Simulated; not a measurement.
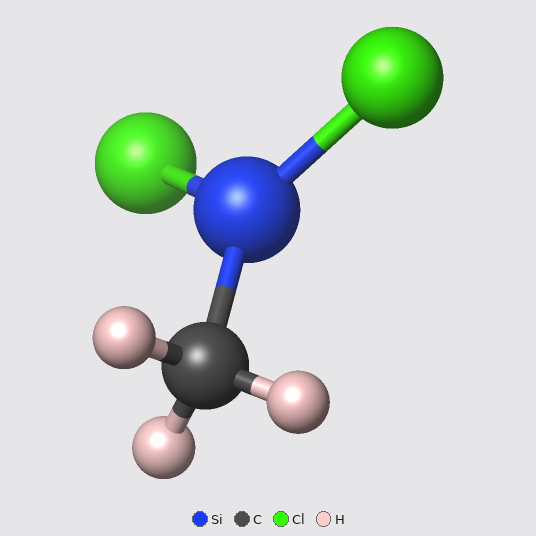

State: charge +1, singlet. Computed geometry: PBE0-D4/def2-TZVP optimisation. No frequency run is at hand to confirm it as a minimum. Properties computed with RKS PBE0-D4/def2-TZVPP.

### Give the HOMO–LUMO gap at this level.

7.28 eV.

### Give the HOMO energy (Kohn–Sham orbital) at this level.

−15.27 eV.

### What is the dispersion correction?

−14.3 kJ/mol.

A run of the PBE0-D4/def2-TZVPP calculation behind this (7 atoms in its input) needed 2.9 s of wall time on 2 threads of Arm Neoverse V2. The host was shared, so the time is rough. The program was a development build.
